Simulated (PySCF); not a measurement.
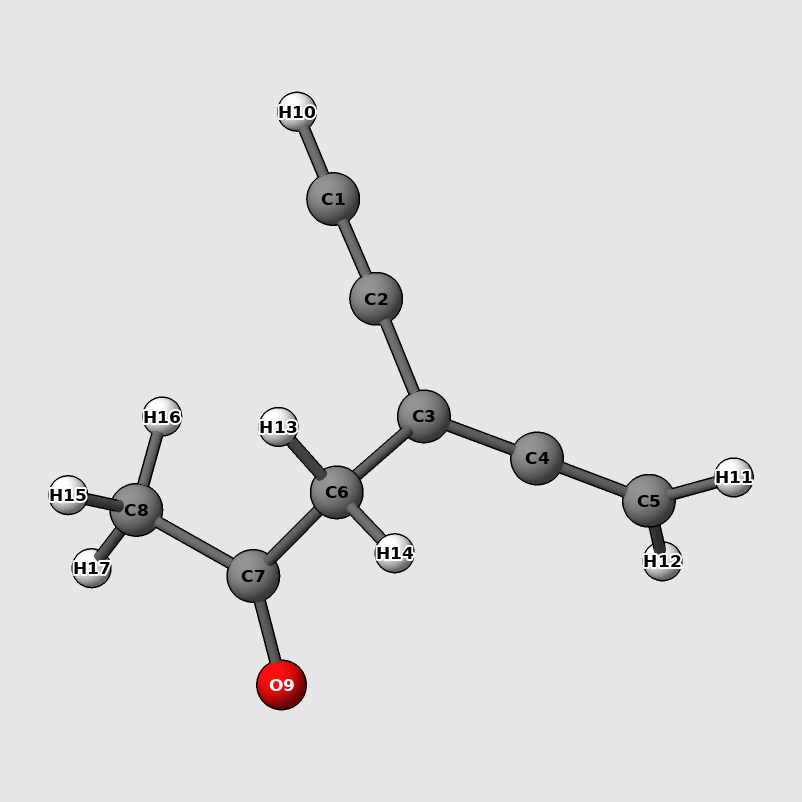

The questions are on isotropic NMR shieldings of the C atoms. Computed geometry: GFN2-xTB optimisation. No frequency run is at hand to confirm it as a minimum. Level of theory: GIAO PBE0/pcSseg-1 NMR shielding, non-relativistic, gas phase (PySCF 2.14.0).

Give the isotropic NMR shieldings of the C atoms atom by atom.

| atom | σ (ppm) |
| --- | --- |
| C1 | 94.9 |
| C2 | 102.9 |
| C3 | 99.4 |
| C4 | −46.3 |
| C5 | 104.6 |
| C6 | 136.2 |
| C7 | −20.8 |
| C8 | 153.5 |

Time and hardware: the PBE0/pcSseg-1 NMR shielding run behind this (17 atoms in its input) needed 20 s on one thread of AMD EPYC 9R45, with a peak memory of 0.93 GiB. The host was shared with other jobs, which can slow a run.
